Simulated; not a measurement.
# PaF2: the cost of one run

Method: DFT PBE+U (U_eff = 3 eV on Pa 5f), scalar-relativistic, plane waves, PAW.

1 further run of the same task is left out (it didn't finish).

### 1 The starting structure

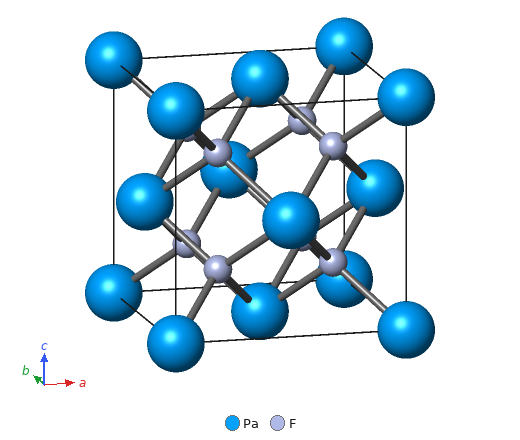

The starting structure, seen slightly off an axis (protactinium blue, fluorine light blue). Atoms on the faces are drawn again on the opposite ones. The cell drawn here is the conventional one.

Structure file:

```cif
data_structure
_symmetry_space_group_name_H-M 'Fm-3m'
_symmetry_Int_Tables_number 225
_cell_length_a 6.1269
_cell_length_b 6.1269
_cell_length_c 6.1269
_cell_angle_alpha 90.000
_cell_angle_beta 90.000
_cell_angle_gamma 90.000
_cell_volume 230.00
loop_
_atom_site_label
_atom_site_type_symbol
_atom_site_symmetry_multiplicity
_atom_site_Wyckoff_symbol
_atom_site_fract_x
_atom_site_fract_y
_atom_site_fract_z
_atom_site_occupancy
Pa1 Pa 4 a 0.00000 0.00000 0.00000 1
F1 F 8 c 0.25000 0.75000 0.75000 1
```

The moments start at Pa 2.00 μB.

### 2 Seeding the open shells on a coarse mesh

Contents of input.yaml:

```yaml
crystal:
  lattice:
    - [0.0, 3.0634656791, 3.0634656791]
    - [3.0634656791, 0.0, 3.0634656791]
    - [3.0634656791, 3.0634656791, 0.0]
  atoms:
    - { symbol: Pa, position: [0.0, 0.0, 0.0], spin: 2.0 }
    - { symbol: F, position: [0.25, 0.25, 0.25] }
    - { symbol: F, position: [0.75, 0.75, 0.75] }
basis:
  ecutwfc: 420
  ecutrho_ratio: 4
kpoints:
  mp_grid: { grid: [4, 4, 4] }
hamiltonian:
  xc: pbe
  hubbard: { sites: [{ species: Pa, l: f, u_eff: 3.0 }] }
scf:
  occupations: { method: gaussian, width: 0.05 }
output:
  forces: true
  stress: true
  eigenvalues: true
  populations: true
  hubbard: { sites: [{ species: Pa, l: f }] }
magnetization:
  spin_polarized: true
```

Launch:

```bash
$ dft run input.yaml --threads 2 --pin off --max-ram 3072MiB --backend cpu --events-out ev --progress --plain --runs-dir out
```

**Question.** How long does this run take on 2 threads of an Arm CPU, shared host, and how much memory does it need?

About 49 s, with a peak of 0.43 GiB.
